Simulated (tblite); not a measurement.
# Frequency calculation, with input and output: C6H13BSi2

- system: C6H13BSi2
- method: GFN2-xTB harmonic vibrations, gas phase (tblite 0.8.0)

It belongs to a series of runs on one base structure; here: BH inserted into a C-C bond.

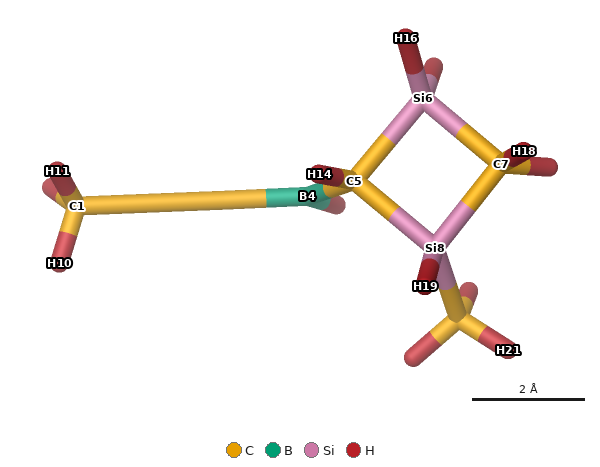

*The input geometry (stick view, seen at a tilt; atoms are numbered from 1 in the order of the input).*

Bond lengths as drawn: B–C 1.50 to 1.55 Å, B–H 1.18 Å, C–C 1.21 to 1.45 Å, C–H 1.09 Å, C–Si 1.90 to 1.93 Å and H–Si 1.47 Å.

Key numbers

| quantity | value |
| --- | --- |
| outcome | converged |
| total energy | −654.6801 eV |
| zero-point energy | 102.2750 kcal/mol |
| hardware | 1 CPU thread, shared host |
| wall time | 2.2 s |
| peak memory | 0.18 GiB |

The input
```
{"job": {"kind": "ir", "xc": "GFN2-xTB", "basis": "xTB"}, "charge": 0, "multiplicity": 1}
C      4.632376     0.974736     0.676059
C      3.303503     0.558529     0.283213
C      2.195470     0.209879    -0.050750
B      0.810446    -0.227608    -0.439824
C     -0.301608    -0.352358     0.631938
Si    -1.211899    -2.052636     0.725652
C     -2.884324    -1.130021     0.550992
Si    -1.982171     0.549215     0.307189
C     -2.199741     1.279876    -1.427994
H      4.714755     2.059350     0.597820
H      4.832499     0.682082     1.707417
H      5.379883     0.520264     0.024874
H      0.592606    -0.480241    -1.568277
H      0.072343    -0.080700     1.621474
H     -0.925752    -2.980174    -0.372390
H     -1.010032    -2.749861     2.000410
H     -3.506822    -1.451755    -0.279625
H     -3.508215    -1.174876     1.439560
H     -2.283400     1.572597     1.323940
H     -1.500309     2.091834    -1.598346
H     -3.203103     1.671350    -1.564357
H     -2.026917     0.529905    -2.192962
```

The first line tells a small driver script what to run in tblite; the rest is the geometry in Å.

Launch command:
```bash
OMP_NUM_THREADS=1 python <driver script> task.json out
```

Log
```
mode    cm-1     km/mol
  1     -21.8      0.13
  2      -6.2      0.71
  3      29.0      0.32
  4      71.6      0.67
  5     112.6      0.49
  6     123.5      0.26
  7     145.2      0.76
  8     175.6      2.33
  9     231.4      2.15
 10     244.4      2.21
 11     265.0      0.52
 12     334.7      1.26
 13     352.3      0.52
 14     381.1      3.11
 15     441.6     36.21
 16     497.4      6.80
 17     539.7     19.04
 18     593.5     79.68
 19     610.9     69.24
 20     633.0     27.88
 21     654.8    107.52
 22     672.1     29.06
 23     703.6     20.21
 24     725.6    157.65
 25     742.9    193.10
 26     770.5     29.93
 27     783.2    402.07
 28     798.1    115.93
 29     824.9    276.53
 30     835.2    148.78
 31     926.5      6.09
 32     993.2     20.41
 33    1008.6      8.41
 34    1027.0     28.29
 35    1055.2     27.71
 36    1075.2    193.67
 37    1078.7     56.16
 38    1136.4     53.32
 39    1260.1    256.85
 40    1368.1     13.83
 41    1385.7      0.56
 42    1455.1      5.39
 43    1458.5      6.09
 44    1463.4      4.30
 45    1484.4      0.07
 46    1486.6      0.22
 47    2165.3    382.25
 48    2216.5    544.21
 49    2238.0    272.24
 50    2309.0    230.80
 51    2569.9    166.26
 52    2942.5     49.00
 53    2990.9     29.05
 54    2992.3     25.81
 55    3001.6     43.56
 56    3007.5     40.96
 57    3015.8     21.81
 58    3041.5     32.69
 59    3047.3     35.31
 60    3048.1     14.61
```

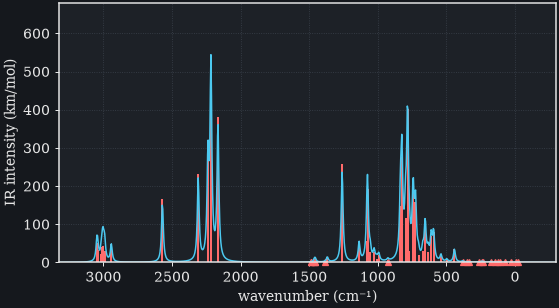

*Harmonic infrared spectrum, unscaled: sticks (degenerate modes added up, dark ones marked on the axis) with a Lorentzian envelope of 16 cm⁻¹ full width, scaled to the tallest stick; imaginary modes are drawn at negative wavenumbers.*

60 modes from 22i to 3048 cm⁻¹, 1 imaginary beyond 8i (22i cm⁻¹): not a clean minimum; so soft a mode can be a shallow saddle, an incomplete relaxation or noise of the force constants. The strongest line is at 2216 cm⁻¹ (544 km/mol).

Hardware: one thread of Arm Neoverse N1. The machine was shared with other jobs.
